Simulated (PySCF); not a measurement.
# C3H8BFO: core binding energies at several levels of theory, part 3 of 4

PySCF 2.14.0. Atoms count from 0. The steps go on from the part before.

### Step 7. Core holes by ΔSCF: HF, X2C

The job: settings as JSON, then the geometry in Å.

```
{"job": {"kind": "xps", "xc": "HF"}, "charge": 0, "multiplicity": 1}
B      2.123182    -0.800699     0.392810
O      1.183197    -0.497675    -0.521984
C      0.470816     0.701826    -0.508690
F      0.882674     1.430490    -1.582274
C     -1.010665     0.435244    -0.619186
C     -1.574072    -0.341792     0.557333
H      2.677251    -1.866065     0.276109
H      2.366647    -0.020427     1.289188
H      0.727370     1.272863     0.404092
H     -1.507801     1.412926    -0.719604
H     -1.170695    -0.106467    -1.565429
H     -1.426796     0.196434     1.507479
H     -1.094434    -1.327682     0.649505
H     -2.653956    -0.508166     0.436154
```

Method: delta-SCF UKS HF, pcX-2 on the ionised atom, pcseg-1 elsewhere, spin-free X2C.

The program printed:

```text
ground state, core basis on atom 0 (B), 155 functions
  cycle   1  E = -317.27024413  |g| = 7.10e-01
  cycle   2  E = -317.36865301  |g| = 3.87e-01
  cycle   3  E = -317.39566984  |g| = 6.87e-02
  cycle   4  E = -317.39712051  |g| = 1.56e-02
  cycle   5  E = -317.39719319  |g| = 3.72e-03
  cycle   6  E = -317.39719815  |g| = 1.23e-03
  cycle   7  E = -317.39719873  |g| = 4.26e-04
  E(ground) = -317.39719873 Eh
hole in B 1s of atom 0
  cycle   1  E = -309.75968823  |g| = 1.14e+00
  cycle   2  E = -310.07063489  |g| = 4.16e-01
  cycle   3  E = -310.13126331  |g| = 1.52e-01
  cycle   4  E = -310.13967848  |g| = 4.17e-02
  cycle   5  E = -310.14061473  |g| = 1.46e-02
  cycle   6  E = -310.14099918  |g| = 1.07e-02
  cycle   7  E = -310.14136953  |g| = 7.70e-03
  cycle   8  E = -310.14165667  |g| = 5.95e-03
  cycle   9  E = -310.14185735  |g| = 4.88e-03
  cycle  10  E = -310.14207726  |g| = 3.27e-03
  cycle  11  E = -310.14220317  |g| = 1.48e-03
  cycle  12  E = -310.14220861  |g| = 5.23e-04
  cycle  13  E = -310.14221013  |g| = 2.44e-04
  E(ion) = -310.14221013 Eh   <S^2> = 0.8555   hole on atom = 1.000   binding energy = 197.418 eV
ground state, core basis on atom 1 (O), 155 functions
  cycle   1  E = -317.43409202  |g| = 3.68e-02
  cycle   2  E = -317.43421880  |g| = 7.67e-03
  cycle   3  E = -317.43422817  |g| = 4.60e-03
  cycle   4  E = -317.43423162  |g| = 5.28e-04
  cycle   5  E = -317.43423175  |g| = 2.03e-04
  E(ground) = -317.43423175 Eh
hole in O 1s of atom 1
  cycle   1  E = -296.82985216  |g| = 2.21e+00
  cycle   2  E = -297.35419506  |g| = 1.16e+00
  cycle   3  E = -297.63995703  |g| = 1.09e-01
  cycle   4  E = -297.64335573  |g| = 2.59e-02
  cycle   5  E = -297.64370996  |g| = 1.39e-02
  cycle   6  E = -297.64387546  |g| = 5.11e-03
  cycle   7  E = -297.64390401  |g| = 1.60e-03
  cycle   8  E = -297.64390681  |g| = 5.46e-04
  cycle   9  E = -297.64390715  |g| = 1.67e-04
  E(ion) = -297.64390715 Eh   <S^2> = 0.7680   hole on atom = 1.000   binding energy = 538.522 eV
ground state, core basis on atom 2 (C), 155 functions
  cycle   1  E = -317.41038691  |g| = 5.28e-02
  cycle   2  E = -317.41069919  |g| = 2.85e-02
  cycle   3  E = -317.41083716  |g| = 4.65e-03
  cycle   4  E = -317.41084185  |g| = 7.45e-04
  cycle   5  E = -317.41084205  |g| = 3.41e-04
  E(ground) = -317.41084205 Eh
hole in C 1s of atom 2
  cycle   1  E = -306.02777156  |g| = 1.49e+00
  cycle   2  E = -306.32748135  |g| = 8.70e-01
  cycle   3  E = -306.55913661  |g| = 1.66e-01
  cycle   4  E = -306.56923515  |g| = 4.54e-02
  cycle   5  E = -306.57036109  |g| = 2.05e-02
  cycle   6  E = -306.57101893  |g| = 1.32e-02
  cycle   7  E = -306.57152010  |g| = 6.38e-03
  cycle   8  E = -306.57164998  |g| = 2.38e-03
  cycle   9  E = -306.57166252  |g| = 1.17e-03
  cycle  10  E = -306.57166529  |g| = 5.66e-04
  cycle  11  E = -306.57166600  |g| = 2.15e-04
  E(ion) = -306.57166600 Eh   <S^2> = 0.8041   hole on atom = 1.000   binding energy = 294.949 eV
ground state, core basis on atom 3 (F), 155 functions
  cycle   1  E = -317.45557786  |g| = 3.95e-02
  cycle   2  E = -317.45567516  |g| = 9.46e-03
  cycle   3  E = -317.45568664  |g| = 5.02e-03
  cycle   4  E = -317.45569041  |g| = 6.02e-04
  cycle   5  E = -317.45569058  |g| = 2.20e-04
  E(ground) = -317.45569058 Eh
hole in F 1s of atom 3
  cycle   1  E = -291.14019543  |g| = 2.56e+00
  cycle   2  E = -291.80779807  |g| = 1.17e+00
  cycle   3  E = -292.02972771  |g| = 8.74e-02
  cycle   4  E = -292.03170699  |g| = 2.35e-02
  cycle   5  E = -292.03196251  |g| = 1.21e-02
  cycle   6  E = -292.03205260  |g| = 3.61e-03
  cycle   7  E = -292.03206266  |g| = 1.19e-03
  cycle   8  E = -292.03206385  |g| = 4.38e-04
  E(ion) = -292.03206385 Eh   <S^2> = 0.7614   hole on atom = 1.000   binding energy = 691.812 eV
ground state, core basis on atom 4 (C), 155 functions
  cycle   1  E = -317.40394359  |g| = 5.91e-02
  cycle   2  E = -317.40431439  |g| = 3.37e-02
  cycle   3  E = -317.40448638  |g| = 3.45e-03
  cycle   4  E = -317.40448956  |g| = 6.92e-04
  cycle   5  E = -317.40448971  |g| = 3.03e-04
  E(ground) = -317.40448971 Eh
hole in C 1s of atom 4
  cycle   1  E = -306.15994434  |g| = 1.50e+00
  cycle   2  E = -306.51583241  |g| = 7.61e-01
  cycle   3  E = -306.70427691  |g| = 1.09e-01
  cycle   4  E = -306.70912665  |g| = 2.63e-02
  cycle   5  E = -306.70964594  |g| = 1.61e-02
  cycle   6  E = -306.71004969  |g| = 8.78e-03
  cycle   7  E = -306.71024403  |g| = 2.69e-03
  cycle   8  E = -306.71025973  |g| = 8.25e-04
  cycle   9  E = -306.71026073  |g| = 2.95e-04
  E(ion) = -306.71026073 Eh   <S^2> = 0.7851   hole on atom = 1.000   binding energy = 291.005 eV
ground state, core basis on atom 5 (C), 155 functions
  cycle   1  E = -317.40104460  |g| = 2.44e-02
  cycle   2  E = -317.40110134  |g| = 4.82e-03
  cycle   3  E = -317.40110625  |g| = 2.08e-03
  cycle   4  E = -317.40110724  |g| = 3.54e-04
  E(ground) = -317.40110724 Eh
hole in C 1s of atom 5
  cycle   1  E = -306.16289148  |g| = 1.49e+00
  cycle   2  E = -306.52879714  |g| = 7.33e-01
  cycle   3  E = -306.70289487  |g| = 9.87e-02
  cycle   4  E = -306.70696161  |g| = 2.15e-02
  cycle   5  E = -306.70749620  |g| = 1.44e-02
  cycle   6  E = -306.70786750  |g| = 7.72e-03
  cycle   7  E = -306.70800940  |g| = 2.49e-03
  cycle   8  E = -306.70801990  |g| = 8.81e-04
  cycle   9  E = -306.70802093  |g| = 2.66e-04
  E(ion) = -306.70802093 Eh   <S^2> = 0.7853   hole on atom = 1.000   binding energy = 290.974 eV
```

Wall time 52 s (1 thread of Arm Neoverse N1, shared host); peak memory 0.6 GiB.

Binding energies by hole, beside the orbital energy of the ground state; the difference holds orbital relaxation and, for a density functional, its self-interaction error:

| hole | stands for | environment | ΔSCF (eV) | −ε (eV) | ⟨S²⟩ |
| --- | --- | --- | --- | --- | --- |
| B1s on B0 | B0 | boron bonded to O, 2 H | 197.42 (doubtful) | 207.8 | 0.855 |
| O1s on O1 | O1 | oxygen bonded to C, B | 538.52 | 560.7 | 0.768 |
| C1s on C2 | C2 | sp3 CH bonded to F and O | 294.95 | 309.7 | 0.804 |
| F1s on F3 | F3 | fluorine on an sp3 carbon | 691.81 | 716.1 | 0.761 |
| C1s on C4 | C4 | sp3 CH2 | 291.00 | 306.0 | 0.785 |
| C1s on C5 | C5 | methyl carbon | 290.97 | 305.8 | 0.785 |

Doubtful: the ion did not converge, its hole moved, or its ⟨S²⟩ is well above 0.75.

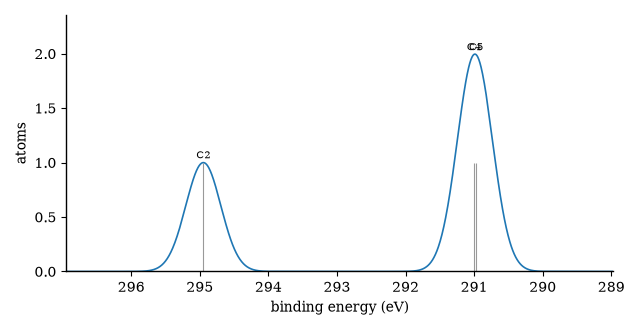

The C1s photoelectron lines, weighted by the number of atoms. Lines are broadened to a width of 0.60 eV (Gaussian).

### Step 8. X-ray photoelectron lines: SCAN, X2C

Same as in step 7 but for these lines:

```diff
@@ -1,2 +1,2 @@
-{"job": {"kind": "xps", "xc": "HF"}, "charge": 0, "multiplicity": 1}
+{"job": {"kind": "xps", "basis": "pcX-1"}, "charge": 0, "multiplicity": 1}
 B      2.123182    -0.800699     0.392810
```

With the program's defaults for keys left out, this is: delta-SCF UKS SCAN, pcX-1 on the ionised atom, pcseg-1 elsewhere, spin-free X2C.

The program printed:

```text
ground state, core basis on atom 0 (B), 134 functions
  cycle   1  E = -318.97499125  |g| = 7.10e-01
  cycle   2  E = -318.79425028  |g| = 1.21e+00
  cycle   3  E = -319.06806659  |g| = 1.79e-01
  cycle   4  E = -319.07452623  |g| = 4.98e-02
  cycle   5  E = -319.07495832  |g| = 1.88e-02
  cycle   6  E = -319.07501839  |g| = 6.53e-03
  cycle   7  E = -319.07502507  |g| = 1.21e-03
  cycle   8  E = -319.07502534  |g| = 2.88e-04
  E(ground) = -319.08322219 Eh
hole in B 1s of atom 0
  cycle   1  E = -311.44180064  |g| = 1.15e+00
  cycle   2  E = -309.66639784  |g| = 1.81e+00
  cycle   3  E = -311.65852403  |g| = 5.53e-01
  cycle   4  E = -311.80009718  |g| = 2.52e-01
  cycle   5  E = -311.81300802  |g| = 2.13e-01
  cycle   6  E = -311.82958339  |g| = 5.80e-02
  cycle   7  E = -311.83113523  |g| = 1.21e-02
  cycle   8  E = -311.83122741  |g| = 8.67e-03
  cycle   9  E = -311.83126954  |g| = 4.12e-03
  cycle  10  E = -311.83129168  |g| = 2.32e-03
  cycle  11  E = -311.83130095  |g| = 1.38e-03
  cycle  12  E = -311.83130463  |g| = 4.22e-04
  E(ion) = -311.83970372 Eh   <S^2> = 0.8051   hole on atom = 1.000   binding energy = 197.106 eV
ground state, core basis on atom 1 (O), 134 functions
  cycle   1  E = -319.07833124  |g| = 2.54e-02
  cycle   2  E = -319.07824476  |g| = 2.72e-02
  cycle   3  E = -319.07834544  |g| = 1.27e-02
  cycle   4  E = -319.07837169  |g| = 1.64e-03
  cycle   5  E = -319.07837219  |g| = 4.73e-04
  E(ground) = -319.08269970 Eh
hole in O 1s of atom 1
  cycle   1  E = -298.43859079  |g| = 2.22e+00
  cycle   2  E = -297.86892327  |g| = 2.25e+00
  cycle   3  E = -299.15987209  |g| = 5.28e-01
  cycle   4  E = -299.20299027  |g| = 3.79e-01
  cycle   5  E = -299.24881317  |g| = 6.02e-02
  cycle   6  E = -299.24991974  |g| = 1.87e-02
  cycle   7  E = -299.25007830  |g| = 5.64e-03
  cycle   8  E = -299.25009241  |g| = 1.38e-03
  cycle   9  E = -299.25009359  |g| = 4.68e-04
  E(ion) = -299.25608881 Eh   <S^2> = 0.7616   hole on atom = 1.000   binding energy = 539.510 eV
ground state, core basis on atom 2 (C), 134 functions
  cycle   1  E = -319.07428407  |g| = 4.06e-02
  cycle   2  E = -319.07365832  |g| = 6.77e-02
  cycle   3  E = -319.07456706  |g| = 9.29e-03
  cycle   4  E = -319.07457741  |g| = 4.57e-03
  cycle   5  E = -319.07458278  |g| = 6.73e-04
  cycle   6  E = -319.07458171  |g| = 2.55e-04
  E(ground) = -319.08095525 Eh
hole in C 1s of atom 2
  cycle   1  E = -307.69276580  |g| = 1.50e+00
  cycle   2  E = -305.44147312  |g| = 2.60e+00
  cycle   3  E = -308.13819173  |g| = 4.59e-01
  cycle   4  E = -308.21403774  |g| = 2.57e-01
  cycle   5  E = -308.23533707  |g| = 1.30e-01
  cycle   6  E = -308.24112875  |g| = 3.01e-02
  cycle   7  E = -308.24149934  |g| = 1.31e-02
  cycle   8  E = -308.24156307  |g| = 4.86e-03
  cycle   9  E = -308.24157851  |g| = 2.02e-03
  cycle  10  E = -308.24158214  |g| = 1.06e-03
  cycle  11  E = -308.24158267  |g| = 2.09e-04
  E(ion) = -308.24917659 Eh   <S^2> = 0.7739   hole on atom = 1.000   binding energy = 294.748 eV
ground state, core basis on atom 3 (F), 134 functions
  cycle   1  E = -319.07221261  |g| = 4.61e-02
  cycle   2  E = -319.07197610  |g| = 4.82e-02
  cycle   3  E = -319.07248800  |g| = 1.21e-02
  cycle   4  E = -319.07250789  |g| = 6.56e-03
  cycle   5  E = -319.07251177  |g| = 1.03e-03
  cycle   6  E = -319.07251357  |g| = 3.55e-04
  E(ground) = -319.08160130 Eh
hole in F 1s of atom 3
  cycle   1  E = -292.72961397  |g| = 2.57e+00
  cycle   2  E = -292.51650362  |g| = 2.17e+00
  cycle   3  E = -293.51395391  |g| = 4.81e-01
  cycle   4  E = -293.55196588  |g| = 3.56e-01
  cycle   5  E = -293.60176922  |g| = 6.99e-02
  cycle   6  E = -293.60322854  |g| = 3.13e-02
  cycle   7  E = -293.60366262  |g| = 3.01e-03
  cycle   8  E = -293.60366658  |g| = 1.07e-03
  cycle   9  E = -293.60366621  |g| = 2.59e-04
  E(ion) = -293.61846369 Eh   <S^2> = 0.7565   hole on atom = 1.000   binding energy = 692.887 eV
ground state, core basis on atom 4 (C), 134 functions
  cycle   1  E = -319.07548099  |g| = 4.03e-02
  cycle   2  E = -319.07522584  |g| = 5.31e-02
  cycle   3  E = -319.07575451  |g| = 6.33e-03
  cycle   4  E = -319.07575588  |g| = 4.94e-03
  cycle   5  E = -319.07575977  |g| = 7.57e-04
  cycle   6  E = -319.07575955  |g| = 2.86e-04
  E(ground) = -319.08296641 Eh
hole in C 1s of atom 4
  cycle   1  E = -307.81912317  |g| = 1.51e+00
  cycle   2  E = -307.16790555  |g| = 1.81e+00
  cycle   3  E = -308.32222143  |g| = 3.75e-01
  cycle   4  E = -308.35860772  |g| = 2.26e-01
  cycle   5  E = -308.37457403  |g| = 4.65e-02
  cycle   6  E = -308.37533327  |g| = 7.88e-03
  cycle   7  E = -308.37536532  |g| = 4.20e-03
  cycle   8  E = -308.37537591  |g| = 2.57e-03
  cycle   9  E = -308.37537835  |g| = 1.19e-03
  cycle  10  E = -308.37537934  |g| = 4.50e-04
  E(ion) = -308.38261913 Eh   <S^2> = 0.7680   hole on atom = 1.000   binding energy = 291.171 eV
ground state, core basis on atom 5 (C), 134 functions
  cycle   1  E = -319.07530825  |g| = 4.32e-02
  cycle   2  E = -319.07504702  |g| = 5.27e-02
  cycle   3  E = -319.07571676  |g| = 3.20e-03
  cycle   4  E = -319.07571703  |g| = 3.18e-03
  cycle   5  E = -319.07571801  |g| = 6.48e-04
  cycle   6  E = -319.07571922  |g| = 1.98e-04
  E(ground) = -319.08240702 Eh
hole in C 1s of atom 5
  cycle   1  E = -307.82764493  |g| = 1.50e+00
  cycle   2  E = -307.33519521  |g| = 1.68e+00
  cycle   3  E = -308.33828344  |g| = 3.25e-01
  cycle   4  E = -308.36973654  |g| = 1.58e-01
  cycle   5  E = -308.37712220  |g| = 4.76e-02
  cycle   6  E = -308.37781047  |g| = 1.34e-02
  cycle   7  E = -308.37789143  |g| = 4.76e-03
  cycle   8  E = -308.37790143  |g| = 2.85e-03
  cycle   9  E = -308.37790556  |g| = 1.14e-03
  cycle  10  E = -308.37790595  |g| = 3.17e-04
  E(ion) = -308.38444534 Eh   <S^2> = 0.7673   hole on atom = 1.000   binding energy = 291.106 eV
```

Wall time 70 s (1 thread of Arm Neoverse N1, shared host); peak memory 0.52 GiB.

The holes in one table. −ε is the ground-state orbital energy:

| hole | stands for | environment | ΔSCF (eV) | −ε (eV) | ⟨S²⟩ |
| --- | --- | --- | --- | --- | --- |
| B1s on B0 | B0 | boron bonded to O, 2 H | 197.11 | 180.8 | 0.805 |
| O1s on O1 | O1 | oxygen bonded to C, B | 539.51 | 517.6 | 0.762 |
| C1s on C2 | C2 | sp3 CH bonded to F and O | 294.75 | 277.3 | 0.774 |
| F1s on F3 | F3 | fluorine on an sp3 carbon | 692.89 | 666.3 | 0.757 |
| C1s on C4 | C4 | sp3 CH2 | 291.17 | 273.9 | 0.768 |
| C1s on C5 | C5 | methyl carbon | 291.11 | 273.7 | 0.767 |

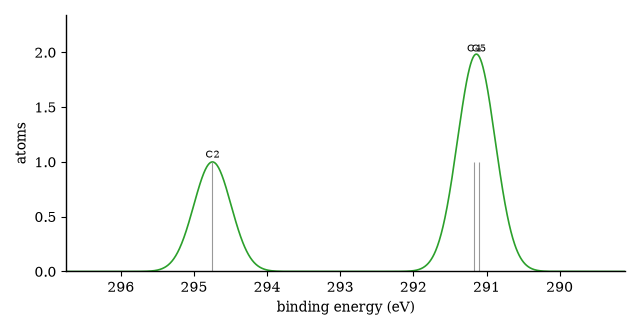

The C1s photoelectron lines, weighted by the number of atoms. Lines are broadened to a width of 0.60 eV (Gaussian).

[end of part 3 of 4]
